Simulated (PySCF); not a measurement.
# MgAt (doublet): what the fields show

```
atom   x (Å)   y (Å)    z (Å)
  Mg  0.0000  0.0000  -2.4187
  At  0.0000  0.0000   0.2763
```

Core potentials replace the inner electrons of At.

Method: PySCF 2.14.0, PBE0/aug-cc-pVDZ(-PP), non-relativistic Hamiltonian with scalar-relativistic core potentials where named, at a bond length of 2.695 Å.

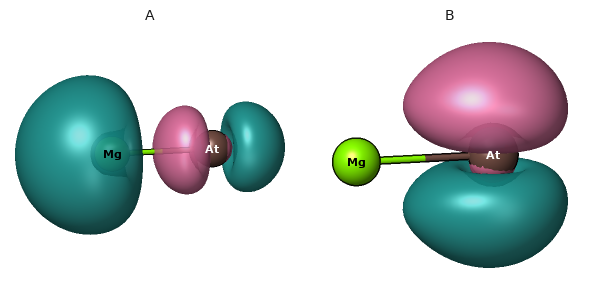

Figure 1. Two frontier α-spin orbitals, each drawn at the value that holds 80 % of its norm (teal and pink are the two phases), in no order; of a degenerate pair one member is drawn.

### Label each orbital by symmetry, say whether it is occupied, and order them by energy.

Orbital B: π, occupied in this spin, −6.93 eV; mainly on At (95 %).
Orbital A: σ, occupied in this spin, −5.67 eV; mainly on Mg (85 %).

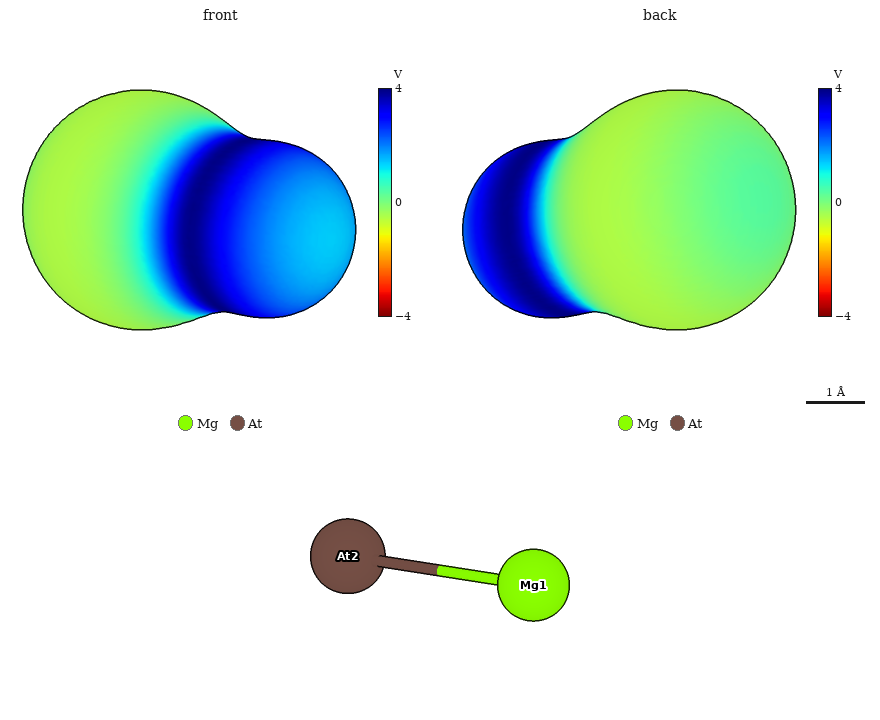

Figure 2. The molecular electrostatic potential painted on the density surface at 0.004 e/bohr³, seen from the front and from behind; red is negative and blue positive. The bare structure is drawn below in the same view.

### Where is the surface potential most negative and most positive?

The most negative region (about −0.5 V) lies over At2, the most positive (about +3.9 V) over Mg1.

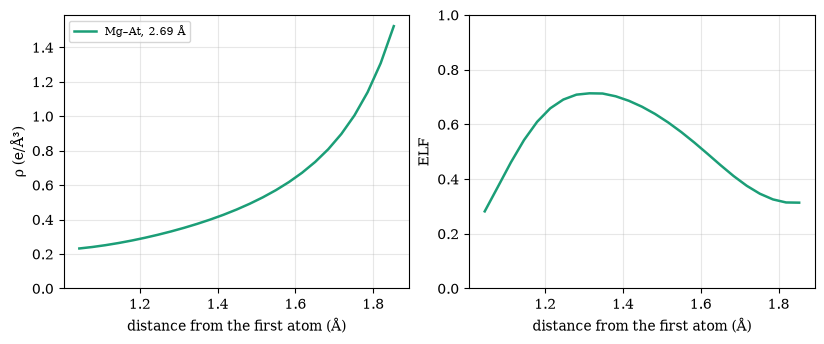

Figure 3. Electron density and electron localisation function along straight lines between neighbouring atoms. The curves leave out the atomic cores.

### What can be read from the curves?

Mg–At (2.69 Å): ρ at the midpoint is about 0.38 e/Å³; the ELF peaks at about 0.70 in the valence shell of At, 1.4 Å from its nucleus, and is about 0.70 at the midpoint.
